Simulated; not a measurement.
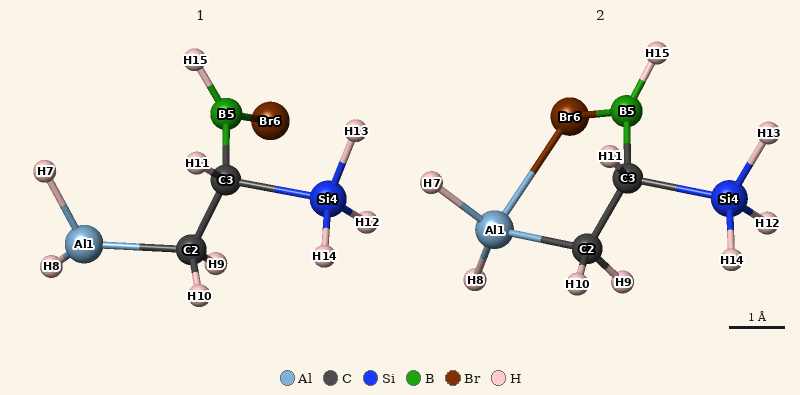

Two geometries of C2H9AlBBrSi, drawn at one scale. One is the start of a relaxation, the other its converged end. A ball-and-stick model, seen at a tilt.

The calculation used an electronic-structure code, UKS PBE/def2-SVP. Settings: collinear spin; force threshold 0.02 eV/Å; at most 50 steps.

**Which geometry has the lower energy?**

Structure 2 is the relaxed one. The run was meant to prepare an end point of a later path (hydrogen shift) calculation, from a guessed geometry; whether the relaxed structure still is that end point isn't judged here. Over 19 accepted moves (21 points after the start) the energy falls by 115.2 kJ/mol. The largest force component goes from 2.2 to 0.018 eV/Å. The line search rejected the trial steps at points 15, 20 of the run, counted from 0. The largest move after the best rigid fit is that of Br6, 1.87 Å. Largest moves by element: Br 1.87 Å, H 1.15 Å, Al 0.69 Å, C 0.23 Å, B 0.19 Å, Si 0.08 Å. Some distances before and after: Al1–Br6 4.594 → 2.741 Å, Si4–H13 1.432 → 1.506 Å, Si4–H12 1.444 → 1.505 Å, C2–H9 1.067 → 1.115 Å. New bonds form: Al1–Br6 (4.59 → 2.74 Å). Among the angles between lasting bonds that change: C3–B5–H15 117.7° → 127.5°, Al1–C2–H10 103.4° → 111.7°, H7–Al1–H8 111.9° → 119.9°. Among other motions, torsion angles change about C3–B5 by about 60°, C2–C3 by about 30°.

Run time: the PBE/def2-SVP relaxation behind this (15 atoms in its input) took 2.8 min (wall time) on 4 threads of Arm Neoverse N1. The command was `dft run input.yaml --threads 4 --pin off --max-ram 5120MiB --backend cpu --events-out ev --progress --plain --runs-dir out`. The host was shared with other jobs. The program was a development build.
